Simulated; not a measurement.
## Run report: HF, single-point calculation

System: HF (P4/mmm, 2 atoms in the cell).
Method: DFT PBE, scalar-relativistic, plane waves, PAW, spin-polarised.

The structure was made by swapping elements on the sites of another compound; it need not be a known phase. It belongs to a series of runs on one base structure; here: CuAu (L1_0) type (P4/mmm, No. 123).

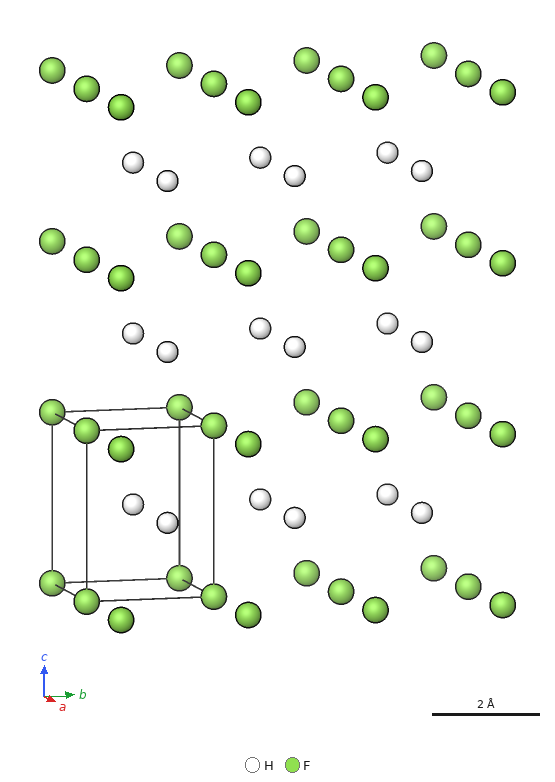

Fig. 1: The structure as given in the input (ball-and-stick view of the cell of the calculation, repeated 2 × 3 × 3, seen slightly off an axis).

## Key numbers

| quantity | value |
| --- | --- |
| outcome | converged |
| space group (tolerance 0.01 Å) | P4/mmm (123) |
| electrons treated | 8 |
| free energy | −819.7747 eV |
| Fermi energy | −1.437 eV |
| gap on the k-point mesh | none (metallic) |
| net moment of the cell | 0.04 μB |
| integrated absolute moment | 0.10 μB |
| pressure | −14.27 GPa |
| largest force (length of the vector) | under 0.001 eV/Å |
| hardware | 1 thread of Arm Neoverse V1, 24 GiB of memory available, shared host |
| wall time | 3.7 s |
| peak memory | 0.25 GiB |

## Input
```yaml
crystal:
  lattice:
    - [2.4704449027, 0.0, 0.0]
    - [0.0, 2.4704449027, 0.0]
    - [0.0, 0.0, 3.238047426]
  atoms:
    - { symbol: H, position: [0.5, 0.5, 0.5] }
    - { symbol: F, position: [0.0, 0.0, 0.0], spin: 1.0 }
basis:
  ecutwfc: 420
kpoints:
  mp_grid: { grid: [8, 8, 6] }
hamiltonian:
  xc: pbe
scf:
  occupations: { method: gaussian, width: 0.1 }
  lower_state_search: "off"
output:
  forces: true
  stress: true
  eigenvalues: true
  populations: true
magnetization:
  spin_polarized: true
```

Run as:
```bash
dft run input.yaml --threads 1 --pin off --max-ram 2560MiB --backend cpu --events-out ev --progress --plain --runs-dir out
```

## The program's output
```
Engine: dft, aarch64-unknown-linux-gnu
Pseudopotentials: kind: paw
Pseudopotential: H, paw, valence charge 1, recommended cutoff 420 eV (normal), H.paw
Pseudopotential: F, paw, valence charge 7, recommended cutoff 420 eV (normal), F.paw
Functional definition: PBE
  parameter kappa = 0.804
  parameter beta = 0.06672455060314922
  exchange = pbe_x(kappa = kappa, mu = beta*pi^2/3)
  correlation = pbe_c(beta = beta)
Crystal: 2 atoms, lattice volume = 19.762 Å³
Basis set: ecut = 420 eV, 379 PW (Γ), exchange–correlation on 36×36×48 points (8 copies of the dense FFT grid, shifted against one another)
Bands: 9, of which v1, the nominal top of the filled ones, is band 4 counted from 1 (3 counted from 0)
Symmetry: 16 space group operations
Space group: P4/mmm (ITA 123), of the structure as read, at distance tolerance 2.7e-5 Å
Magnetic group: BNS 123.339 (UNI 999), of the structure as read, at distance tolerance 2.7e-5 Å
k-points: 60 of 384
Non-local potential: H, projectors of the file, l = 0: 2, l = 1: 1
Non-local potential: F, projectors of the file, l = 0: 2, l = 1: 2, l = 2: 1
PAW form: soft (Blöchl's): semilocal exchange-correlation on the pseudo side does not see the compensation charge
PAW one-centre angular grid: H, 110 points (default); XC on 64 Gauss nodes
PAW one-centre angular grid: F, 110 points (default); XC on 64 Gauss nodes
Starting moments: Σ|m| = 1 μB on 1 of 2 sites
Initial wavefunctions: pseudopotential atomic-orbital guess
Functional: x = pbe(κ = 0.804, μ = 0.2195149727645171), c = pbe(β = 0.06672455060314922)
SCF iter   1: F=—  HF=-820.143455 eV  |F-HF|=—  |Δ(HF+E_count)|=         —  Δρ=1.24e-1 (↑4.65e-2 ↓1.24e-1)  dr2=3.06e0  dr2_m=9.30e-1  M=0.027 μB ∫|m|=0.220 μB  β_m=0.30  ethr=3.10e-3  ⟨swp⟩=4.6  Hψ=6333  notcnv=0
preconditioner: auto → none  [insulator: Δε(μ)=0.105 eV  Ē_g=22.521 eV  σ=0.100 eV  W_gap=0.52  n_scr=2 (ndim 8)  ℏωp=23.6 eV  f_vac=0.000  D(μ)=0.36/eV (n_scr^D=0)  ε∞_Penn≈2.1]
SCF iter   2: F=—  HF=-819.774977 eV  |F-HF|=—  |Δ(HF+E_count)|=   3.68e-1  Δρ=5.91e-2 (↑5.91e-2 ↓1.78e-2)  dr2=7.14e-1  dr2_m=1.25e-1  M=0.351 μB ∫|m|=0.429 μB  β_m=0.30  ethr=3.10e-3  ⟨swp⟩=2.4  Hψ=2996  notcnv=0  defer=113
SCF iter   3: F=—  HF=-819.722790 eV  |F-HF|=—  |Δ(HF+E_count)|=   5.22e-2  Δρ=4.32e-2 (↑3.48e-2 ↓4.32e-2)  dr2=1.77e-1  dr2_m=2.42e-1  M=0.121 μB ∫|m|=0.263 μB  β_m=0.30  ethr=3.10e-3  ⟨swp⟩=2.7  Hψ=2186  notcnv=0  defer=96
SCF iter   4: F=—  HF=-819.839772 eV  |F-HF|=—  |Δ(HF+E_count)|=   1.17e-1  Δρ=3.92e-2 (↑3.92e-2 ↓3.11e-2)  dr2=1.04e0  dr2_m=2.23e-2  M=0.322 μB ∫|m|=0.427 μB  β_m=0.30  ethr=2.22e-3  ⟨swp⟩=2.3  Hψ=1931  notcnv=0  defer=91
SCF iter   5: F=—  HF=-819.739506 eV  |F-HF|=—  |Δ(HF+E_count)|=   1.00e-1  Δρ=2.94e-2 (↑2.04e-2 ↓2.94e-2)  dr2=3.15e-2  dr2_m=1.08e-1  M=0.115 μB ∫|m|=0.247 μB  β_m=0.30  ethr=2.22e-3  ⟨swp⟩=2.3  Hψ=2111  notcnv=0  defer=86
SCF iter   6: F=—  HF=-819.751117 eV  |F-HF|=—  |Δ(HF+E_count)|=   1.16e-2  Δρ=1.75e-2 (↑1.72e-2 ↓1.75e-2)  dr2=1.47e-4  dr2_m=5.45e-2  M=0.116 μB ∫|m|=0.248 μB  β_m=1.00  ethr=3.94e-4  ⟨swp⟩=1.3  Hψ=1457  notcnv=0  defer=82
SCF iter   7: F=—  HF=-819.764363 eV  |F-HF|=—  |Δ(HF+E_count)|=   1.32e-2  Δρ=7.25e-3 (↑3.18e-3 ↓7.25e-3)  dr2=7.20e-3  dr2_m=4.12e-3  M=0.075 μB ∫|m|=0.204 μB  β_m=0.30  ethr=1.83e-6  ⟨swp⟩=2.0  Hψ=1509  notcnv=0  defer=82
SCF iter   8: F=—  HF=-819.768244 eV  |F-HF|=—  |Δ(HF+E_count)|=   3.88e-3  Δρ=6.33e-3 (↑3.20e-3 ↓6.33e-3)  dr2=4.24e-3  dr2_m=3.64e-3  M=0.067 μB ∫|m|=0.194 μB  β_m=0.30  ethr=1.83e-6  ⟨swp⟩=2.0  Hψ=1425  notcnv=0  defer=82
Mixer restart at iter 8: flushing history
spin-set hold released at iteration 8 (site moments contracting): the magnetisation degrees of freedom join the quasi-Newton model from the next iteration; the mixer history was flushed
SCF iter   9: F=—  HF=-819.770467 eV  |F-HF|=—  |Δ(HF+E_count)|=   2.22e-3  Δρ=4.62e-3 (↑4.62e-3 ↓1.97e-3)  dr2=1.33e-3  dr2_m=1.83e-3  M=0.068 μB ∫|m|=0.197 μB  β_m=0.36  ethr=1.83e-6  ⟨swp⟩=2.0  Hψ=1487  notcnv=0  defer=82
SCF iter  10: F=—  HF=-819.772172 eV  |F-HF|=—  |Δ(HF+E_count)|=   1.71e-3  Δρ=5.27e-3 (↑2.70e-3 ↓5.27e-3)  dr2=2.05e-3  dr2_m=2.70e-3  M=0.055 μB ∫|m|=0.177 μB  β_m=0.10  ethr=1.83e-6  ⟨swp⟩=2.0  Hψ=1597  notcnv=0  defer=81
SCF iter  11: F=—  HF=-819.772713 eV  |F-HF|=—  |Δ(HF+E_count)|=   5.41e-4  Δρ=3.24e-3 (↑3.24e-3 ↓2.76e-3)  dr2=6.23e-5  dr2_m=1.59e-3  M=0.054 μB ∫|m|=0.178 μB  β_m=0.35  ethr=1.83e-6  ⟨swp⟩=2.1  Hψ=1563  notcnv=0  defer=80
SCF iter  12: F=—  HF=-819.774387 eV  |F-HF|=—  |Δ(HF+E_count)|=   1.67e-3  Δρ=6.84e-4 (↑6.84e-4 ↓3.48e-4)  dr2=1.87e-5  dr2_m=4.56e-5  M=0.041 μB ∫|m|=0.151 μB  β_m=0.52  ethr=7.79e-7  ⟨swp⟩=2.0  Hψ=1529  notcnv=0  defer=80
SCF iter  13: F=—  HF=-819.774508 eV  |F-HF|=—  |Δ(HF+E_count)|=   1.20e-4  Δρ=3.16e-4 (↑2.96e-4 ↓3.16e-4)  dr2=5.08e-7  dr2_m=1.65e-5  M=0.038 μB ∫|m|=0.141 μB  β_m=0.76  ethr=2.33e-7  ⟨swp⟩=2.0  Hψ=1507  notcnv=0  defer=80
SCF iter  14: F=—  HF=-819.774569 eV  |F-HF|=—  |Δ(HF+E_count)|=   6.19e-5  Δρ=4.65e-4 (↑2.33e-4 ↓4.65e-4)  dr2=1.19e-5  dr2_m=2.17e-5  M=0.039 μB ∫|m|=0.136 μB  β_m=0.76  ethr=6.35e-9  ⟨swp⟩=2.0  Hψ=1492  notcnv=0  defer=80
SCF iter  15: F=—  HF=-819.774703 eV  |F-HF|=—  |Δ(HF+E_count)|=   1.33e-4  Δρ=1.63e-4 (↑1.63e-4 ↓1.19e-4)  dr2=1.69e-6  dr2_m=3.33e-6  M=0.040 μB ∫|m|=0.115 μB  β_m=0.85  ethr=6.35e-9  ⟨swp⟩=2.7  Hψ=1650  notcnv=0  defer=80
SCF iter  16: F=—  HF=-819.774745 eV  |F-HF|=—  |Δ(HF+E_count)|=   4.19e-5  Δρ=1.82e-4 (↑9.93e-5 ↓1.82e-4)  dr2=9.68e-6  dr2_m=1.58e-6  M=0.040 μB ∫|m|=0.101 μB  β_m=0.85  ethr=6.35e-9  ⟨swp⟩=2.0  Hψ=1527  notcnv=0  defer=79
SCF iter  17: F=—  HF=-819.774748 eV  |F-HF|=—  |Δ(HF+E_count)|=   2.91e-6  Δρ=8.72e-5 (↑1.70e-5 ↓8.72e-5)  dr2=1.55e-6  dr2_m=3.53e-7  M=0.040 μB ∫|m|=0.093 μB  β_m=0.92  ethr=6.35e-9  ⟨swp⟩=2.0  Hψ=1480  notcnv=0  defer=80
SCF iter  18: F=—  HF=-819.774748 eV  |F-HF|=—  |Δ(HF+E_count)|=   3.23e-7  Δρ=3.85e-5 (↑2.88e-5 ↓3.85e-5)  dr2=9.35e-7  dr2_m=6.48e-9  M=0.040 μB ∫|m|=0.096 μB  β_m=0.96  ethr=6.35e-9  ⟨swp⟩=2.1  Hψ=1371  notcnv=0  defer=80
SCF iter  19: F=—  HF=-819.774748 eV  |F-HF|=—  |Δ(HF+E_count)|=   7.84e-8  Δρ=1.23e-5 (↑1.20e-5 ↓1.23e-5)  dr2=1.18e-7  dr2_m=5.45e-10  M=0.040 μB ∫|m|=0.095 μB  β_m=0.98  ethr=6.35e-9  ⟨swp⟩=1.0  Hψ=990  notcnv=0  defer=80
iter 20 did not close the SCF: its close was put off for a magnetic moment that had not settled (scf_convergence_deferred on its scf_iter line)
SCF iter  20: F=-819.774748 eV  HF=-819.774748 eV  |F-HF|=3.17e-8  |Δ(HF+E_count)|=   9.25e-9  Δρ=8.06e-6 (↑5.95e-6 ↓8.06e-6)  dr2=4.09e-8  dr2_m=2.07e-10  M=0.040 μB ∫|m|=0.095 μB  β_m=0.82  ethr=1.25e-9  ⟨swp⟩=5.9  Hψ=3518  notcnv=0
SCF iter  21: F=-819.774748 eV  HF=-819.774748 eV  |F-HF|=1.61e-9  |Δ(HF+E_count)|=   4.87e-9  Δρ=1.72e-6 (↑1.45e-6 ↓1.72e-6)  dr2=2.08e-9  dr2_m=3.49e-12  M=0.040 μB ∫|m|=0.095 μB  ethr=5.12e-10  ⟨swp⟩=2.0  Hψ=2812  notcnv=0
SCF 1 converged in 21 iterations: F = -819.774748 eV  dr2 = 2.08e-9
  greatest PAW one-centre occupation: 0.937 electrons in one spin orbital (limit 2), on the F atom at site 1 (counted from 0), in its partial waves of l = 0
```

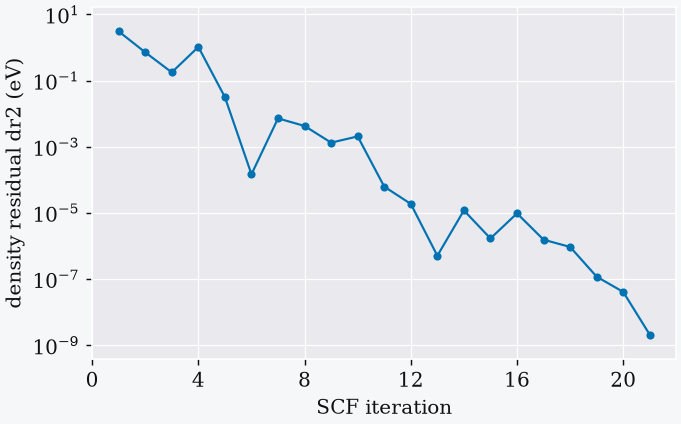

Fig. 2: Convergence of the self-consistent field: density residual dr2 against the SCF iteration. The residual falls unevenly and jumps up by a factor of two or more 4 times on the way down.

```
SCF converged after 21 iterations
Magnetization: 0.0405 μB (4.0202 up, 3.9798 down)
Absolute magnetization: 0.0953 μB (∫|ρ↑−ρ↓|, with the PAW one-centre terms)
Spin contamination: 0.0036 ħ² per cell (⟨S²⟩ above its minimum at these occupations)
Per-site moments (μB) at R_I (Å): [(-0.02329485261112534, 0.9824765277391112), (0.0674542228707598, 0.9824765277391112)]
Free energy (F): -819.774748 eV
Harris-Foulkes:  -819.774748 eV  (|F-HF|=1.61e-9)
Internal energy: -819.770857 eV  (E = F + TS)
E sigma→0 (E₀):  -819.772802 eV
Entropy (-TS):   -0.003891 eV (-1.946 meV/atom)
Fermi energy:    -1.436852 eV
--- Per-component energies (eV) ---
  E_band       = -63.988202
  E_kinetic    = 209.165356
  E_local      = -662.731669  (includes V_loc(G=0)·N_el)
  E_nonlocal   = 74.322406
  E_hartree    = 244.243634
  E_xc         = -84.625024
  E_vxc        = -108.445003  (∫ρ·V_xc dr)
  E_paw        = -199.511108  (= ΣΔE_a)
  E_vpaw       = -64.786856  (= ΣTr[D̂ρ^β])
  E_aug_tail   = 0.001518  (compensation charges beyond the density's cutoff)
  E_ewald      = -400.635968
  E_smearing   = -0.003891  (= −TS)
  E_closure    = -0.000000  (closes the sum)
  Σ components = -819.774748   (vs F -819.774748, Δ=0.00e0)
--- Forces (eV/Å), atoms counted from 1 ---
  atom   1  H      0.00000000    -0.00000000    -0.00000000
  atom   2  F     -0.00000000    -0.00000000     0.00000000
  max |Σ_I F_I| component: 1.91e-31 eV/Å
--- Stress (GPa, compression-positive) ---
       -3.879701       0.000000       0.000000
        0.000000      -3.879701       0.000000
        0.000000       0.000000     -35.041730
  P = ⅓ Tr σ = -14.2670 GPa (-142.670 kbar)
--- Band table (eV; the first three rows and the last of 120) ---
  k-point 0 ↑: bands = ["-22.4147", "-3.5776", "-3.5474", "-1.8644", "-1.8644", "15.5103", "16.4573", "17.9220", "21.3012"]
  k-point 1 ↑: bands = ["-22.3839", "-5.0850", "-1.8905", "-1.8526", "-1.8526", "12.7749", "18.3052", "19.8049", "21.6904"]
  k-point 2 ↑: bands = ["-22.3213", "-6.1553", "-1.8282", "-1.8282", "-0.4499", "10.4721", "19.1238", "22.8411", "23.3487"]
  k-point 59 ↓: bands = ["-21.1097", "-3.7210", "-3.7210", "-3.0136", "0.5533", "11.9684", "11.9684", "13.1840", "18.7504"]
--- Löwdin populations: 2 sites ---
  site symbol       q [e]    m [muB]
     0      H      0.5990    -0.0275
     1      F      7.3813     0.0688
  spilling = 0.002467 (of n_electrons = 8.000000)
```
